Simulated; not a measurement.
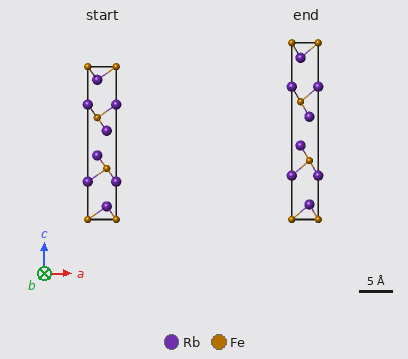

The structure of solid Rb2Fe (built on the cadmium chloride_166 type) before (left) and after (right) a relaxation, at one scale.

Style: ball-and-stick. Shown: the conventional cell (3 times the calculation's cell), along the b axis. Lengths and directions refer to the drawn axes.

Case: anti-cadmium chloride type (R-3m, No. 166).

Theory: DFT PBE, scalar-relativistic, plane waves, PAW. Settings: plane-wave cutoff 420 eV; k-point mesh 12 × 12 × 12; occupations gaussian; smearing width 0.1 eV; collinear spin; cell and atoms relaxed; force threshold 0.01 eV/Å; at most 80 steps.

Describe what moved and what it gained.

The run was cut off at its time limit before the relaxation converged, so the last structure is only a point on the way. The largest moves relative to the cell, 0.019 Å, are those of Rb atoms. Fe stays in place. The drawn cell changes at constant volume: a = b 5.072 → 4.717 Å (−7.0 %), c 23.605 → 27.299 Å (+15.7 %). Among the contacts that change: Fe–Rb 3.559 → 3.578 Å. Among the angles between lasting bonds that change: Rb–Fe–Rb 90.9° → 82.5°, Rb–Fe–Rb 89.1° → 97.5°, Fe–Rb–Fe 90.9° → 82.5°. The space group stays R-3m (No. 166). After 9 accepted moves (10 points after the start) the energy has fallen by 9.3 meV per atom. The largest force component goes from 0.0017 to 0.001 eV/Å. The pressure goes from 0.10 to 0.00 GPa. The SCF was repeated once at an unchanged geometry on a basis and grid sized afresh for the cell, which shifted the energy by 1.3 meV per atom at most. Cost: 21 min on 1 thread of Arm Neoverse V2, with other jobs on the host, peak memory 1.2 GiB.
